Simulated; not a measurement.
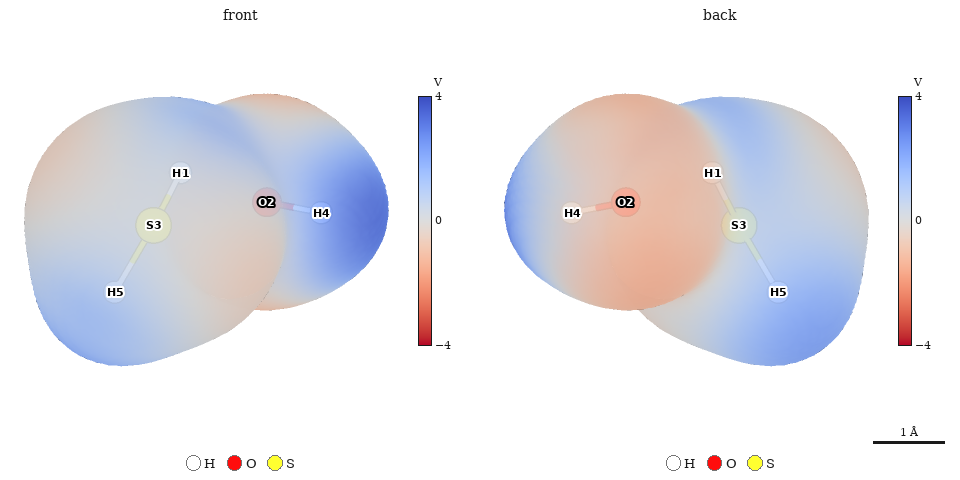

Figure 1: H$_{2}$S···OH (doublet). The electrostatic potential painted on the density surface at 0.004 e/bohr³, seen from the front and from behind; the colour scale runs from red (negative) to blue (positive).

A transition-state structure; geometry: PBE0-D4/def2-TZVP.

These are results of an electronic-structure code, UKS PBE0-D4/def2-TZVPP, not measurements.

```xyz
5

H     0.0353   -0.4266    0.6568
O     0.0486   -1.0066   -0.8703
S    -0.2349    0.8875    0.9686
H    -0.8035   -0.7508   -1.2573
H     0.9545    1.2966    0.5020
```

**Where is the surface potential most negative and most positive?**

The most negative region (about −1.4 V) lies over O2, the most positive (about +3.2 V) over H4. O2 is a likely acceptor of a hydrogen bond.

The PBE0-D4/def2-TZVPP run behind this (5 atoms in its input) took 2.2 s on 2 threads (processor not recorded). Command: `dft run in.yaml --threads 2 --pin off --events-out ev --progress --plain --max-ram 4352MiB`. The program was a development build.
